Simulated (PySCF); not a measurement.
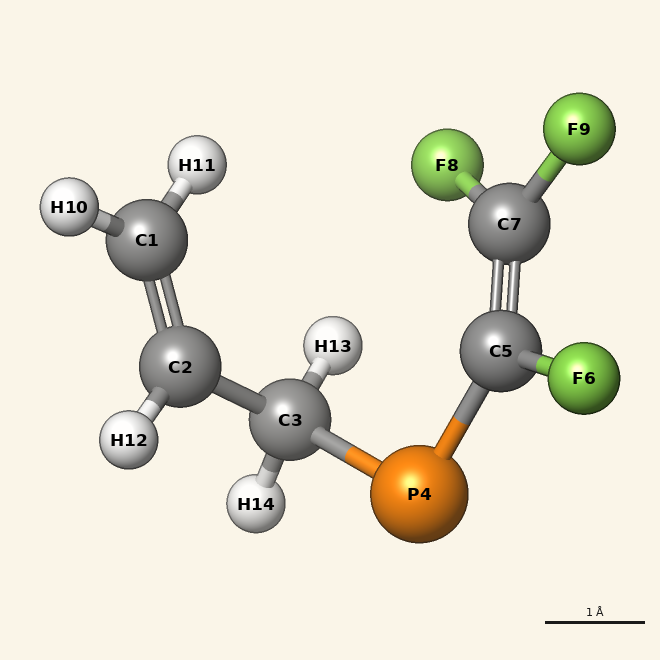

The atoms are numbered. Charge −1, singlet. Computed geometry: GFN2-xTB optimisation. No frequency run is at hand to confirm it as a minimum.

How are the neighbours of atom 5 arranged?

C5 has 3 neighbours (P4 at 1.76, F6 at 1.38, C7 at 1.35 Å); the arrangement is trigonal planar.

Describe the coordination of atom 3.

C3 has 4 neighbours (C2 at 1.48, P4 at 1.89, H13 at 1.09, H14 at 1.09 Å); the arrangement is tetrahedral.

Describe the coordination of atom 7.

C7 has 3 neighbours (C5 at 1.35, F8 at 1.35, F9 at 1.37 Å); the arrangement is trigonal planar.

Describe the coordination of atom 2.

C2 has 3 neighbours (C1 at 1.32, C3 at 1.48, H12 at 1.08 Å); the arrangement is trigonal planar.

What is the dihedral angle F6–C5–C7–F9?

8° in size, that is syn (eclipsed).

Run time: the TDDFT CAM-B3LYP/def2-SVPD run behind this (14 atoms in its input) needed 60 s of wall time on one thread of Arm Neoverse V1, with a peak memory of 1.1 GiB. The host was shared with other jobs, which can slow a run.
